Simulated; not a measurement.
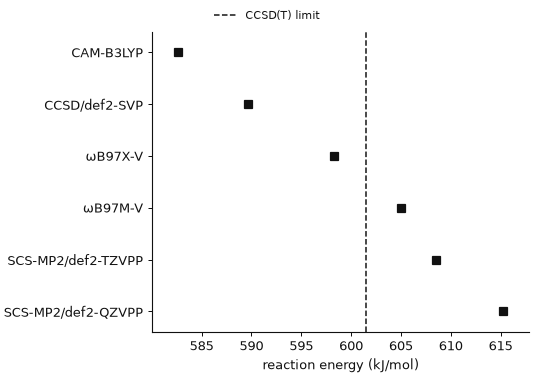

Electronic reaction energy of BSiNH₅SOF (O[SiH](F)NBS) → BH₂S ([BH]S) [doublet] + SiNH₃OF ([NH][SiH](O)F) [doublet] (SMILES in brackets) at several levels (functionals in def2-TZVPP unless a basis is named), isolated molecules at PBE0-D4 triple-zeta geometries, minima by their frequencies, no zero-point or thermal terms. The line is frozen-core CCSD(T) at the basis limit (MP2 extrapolated from triple and quadruple zeta, plus CCSD(T) less MP2 in a smaller set). No dispersion term is added to CAM-B3LYP. The distance of CCSD/def2-SVP, SCS-MP2/def2-TZVPP and SCS-MP2/def2-QZVPP to the limit includes basis error. The limit lies 10.5 kJ/mol from CCSD(T)/def2-TZVPP, so the line itself is uncertain by a part of that.

### Which level comes closest to the line (CCSD(T) limit), and which misses most?

Closest ωB97X-V (598.2 kJ/mol), against 601.5 kJ/mol; farthest CAM-B3LYP (582.6 kJ/mol).

### What range do the values span, the line included?

From 582.6 kJ/mol (CAM-B3LYP) to 615.3 kJ/mol (SCS-MP2/def2-QZVPP).

Caveats: one conformer of each flexible molecule.
